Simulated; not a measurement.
# CH9NSi: what the fields show

```xyz
12

C    -0.6250   -0.3133   -1.8607
N     0.4844    0.5937   -1.5522
H    -1.0850   -0.8218   -0.9957
H    -0.2716   -1.0850   -2.5534
H    -1.4120    0.2488   -2.3762
H     1.2331    0.0896   -1.0803
H     0.1780    1.3214   -0.9092
Si    0.3001   -0.0075    2.2663
H     1.6237    0.5942    1.9586
H    -0.7761    0.9209    1.8319
H     0.1896   -0.2447    3.7291
H     0.1608   -1.2967    1.5420
```

At this geometry the atoms fall into two loosely joined parts.

Computed with RKS B3LYP/6-31G* in the program.

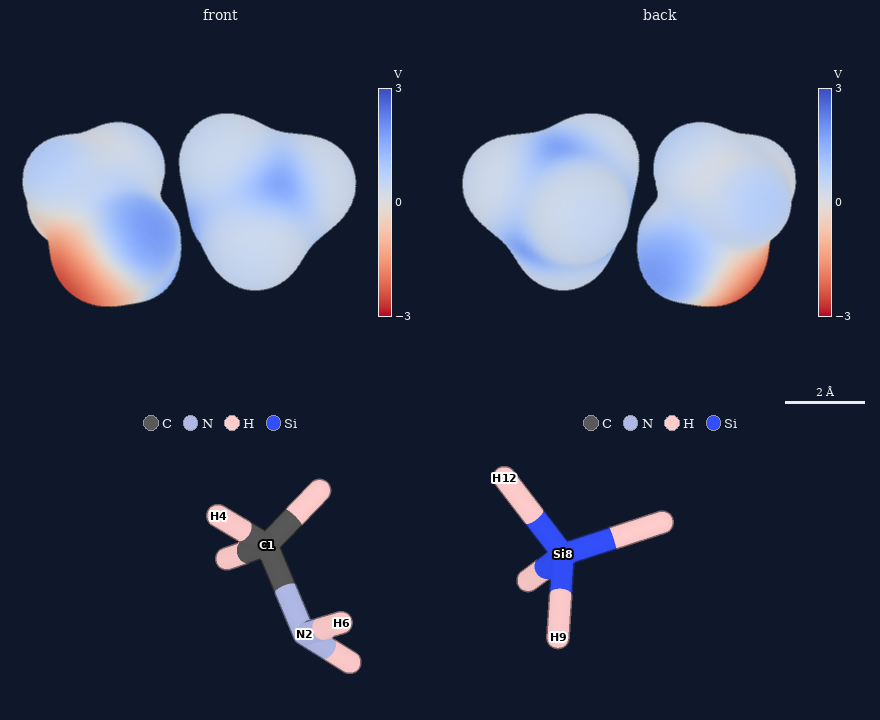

Figure 1. The molecular electrostatic potential painted on the density surface at 0.004 e/bohr³, seen from the front and from behind; the colour scale runs from red (negative) to blue (positive). The bare structure is drawn below in the same view.

Q: Describe the electrostatic potential map.

A: The most negative region (about −2.4 V, or −55 kcal/mol for a unit charge) lies over N2, the most positive (about +1.8 V, or +42 kcal/mol for a unit charge) over H6 and H7. N2 is a likely acceptor of a hydrogen bond.

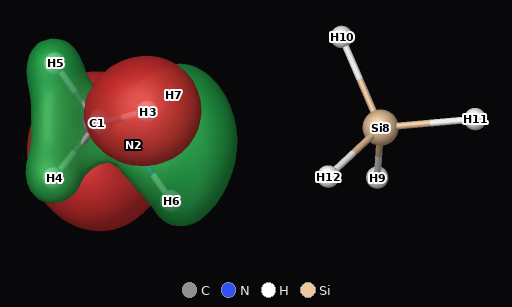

Figure 2. The HOMO at ±0.1 Å⁻³ᐟ² (green and red are the two phases), seen from one side.

Q: Where does this orbital lie, and at what energy?

A: By Hirshfeld shares it lies mainly on N2 (about 70 %), C1 (about 10 %) and H3 (about 5 %); largely a lone pair of N2. Its energy is −6.29 eV.

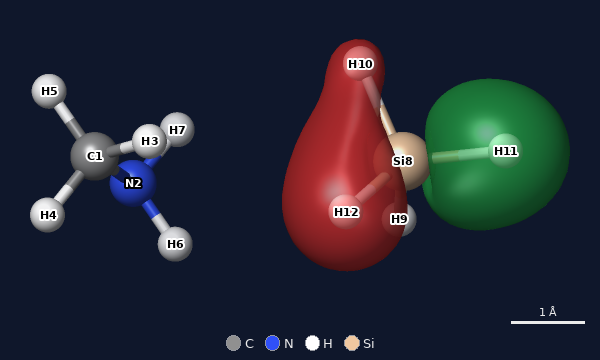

Figure 3. The HOMO−1 at ±0.15 Å⁻³ᐟ² (green and red are the two phases), seen from one side.

Q: Where does this orbital lie, and at what energy?

A: Its weight (Hirshfeld) is mainly on Si8 (about 45 %), H11 (about 30 %) and H12 (about 20 %). Its energy is −9.73 eV.

The B3LYP/6-31G* relaxation behind this (12 atoms in its input) took 71 s (wall time) on one thread of Arm Neoverse V1. The command was `dft run input.yaml --threads 1 --pin off --max-ram 2048MiB --backend cpu --events-out ev --progress --plain --runs-dir out`. The host was shared, and the program was a development build.
